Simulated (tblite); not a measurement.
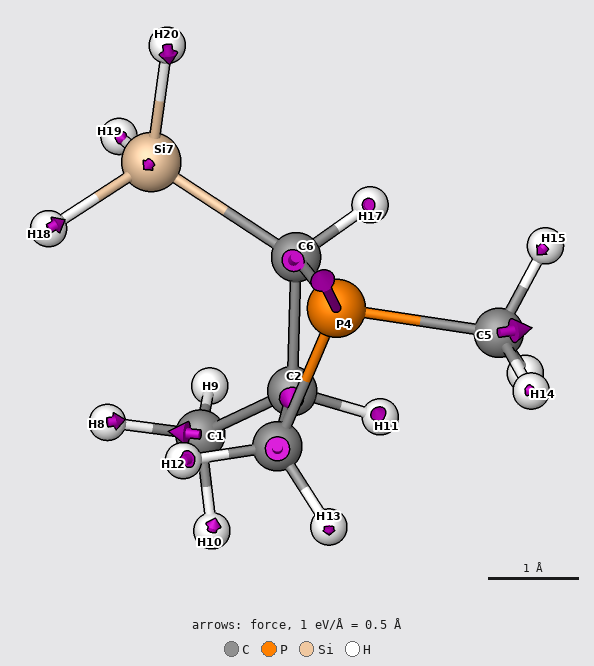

Starting geometry of C5H13PSi with the computed forces as purple arrows. Style: ball-and-stick. Shown at a tilt.

Theory: GFN2-xTB geometry optimisation, gas phase (tblite). 

Q: What follows when this structure is relaxed?

A: It isn't relaxed: the largest force vector, on the P atom, is 1.87 eV/Å. The final displacements have little in common with the starting forces (cosine between the two patterns 0.29). After 63 geometry steps the energy has fallen by 4.57 kcal/mol. The largest moves after the best rigid fit, 0.18 Å, are those of H atoms. By element the largest moves are H 0.18 Å, Si 0.10 Å, C 0.09 Å, P 0.06 Å. Among the contacts that change: C–P 1.828 → 1.874 Å, C–C 1.576 → 1.535 Å, C–P 1.846 → 1.884 Å, H–Si 1.492 → 1.464 Å. Bond angles that change, for instance: C–C–C 122.0° → 117.4°, P–C–Si 113.6° → 109.2°, C–Si–H 111.3° → 107.0°. The run took 0.49 s on 1 thread of Arm Neoverse V1, with other jobs on the host.
